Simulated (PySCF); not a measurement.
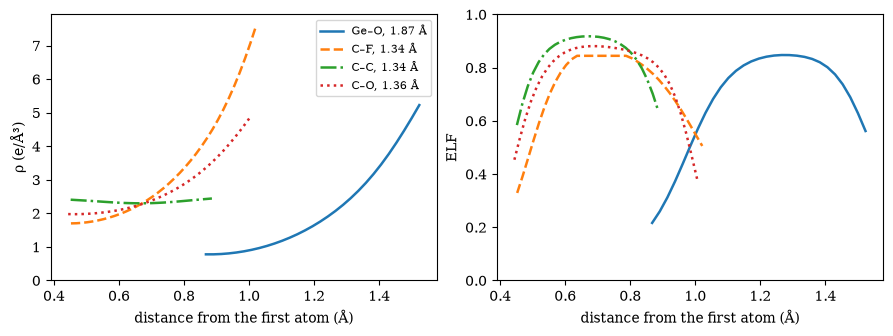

The picture shows: C3H3F3GeO. Electron density and ELF along straight lines between neighbouring atoms. The curves leave out the atomic cores.

Geometry: GFN2-xTB.

These are results of PBE0/def2-SVPD, SCF density, gas phase (PySCF), not measurements.

Input

```
{"job": {"kind": "uv", "xc": "PBE0", "basis": "def2-SVPD", "nstates": 8, "ntriplets": 3}, "charge": 0, "multiplicity": 1}
F      0.472379     2.274068    -0.021641
C      0.637692     0.945675     0.018846
C     -0.294454    -0.011425    -0.021035
C     -1.786822     0.090621    -0.116199
F     -2.385517    -0.499400     0.944441
F     -2.250916    -0.537812    -1.221037
O      0.307568    -1.234174     0.043396
Ge     2.009652    -0.453504     0.133694
H     -2.112998     1.142440    -0.155476
H      2.781051    -0.884398    -1.085575
H      2.627791    -0.829421     1.454621
```

Run with:

```sh
OMP_NUM_THREADS=1 python probes_run.py task.json out
```

Question: What can be read from the curves?

Answer: Ge–O (1.87 Å): ρ at the midpoint is about 0.81 e/Å³; the ELF peaks at about 0.85 in the valence shell of O, 0.6 Å from its nucleus, and is about 0.35 at the midpoint.
C–F (1.34 Å): ρ is about 2.3 e/Å³ halfway; the ELF peaks at about 0.85 between the atoms, as expected for a polar covalent bond.
C–C (1.34 Å): the density is about 2.3 e/Å³ at the midpoint; the ELF peaks at about 0.90 between the atoms; a multiple bond.
C–O (1.36 Å): ρ is about 2.3 e/Å³ halfway, with its minimum of 2 e/Å³ about 0.5 Å from C; the ELF peaks at about 0.90 between the atoms: a polar covalent bond.

Cost: the TDDFT PBE0/def2-SVPD run behind this (11 atoms in its input) needed 1.9 min (wall time) on one thread of Intel Xeon at 2.5 GHz, with a peak memory of 0.9 GiB. The host was shared, so the time is rough.
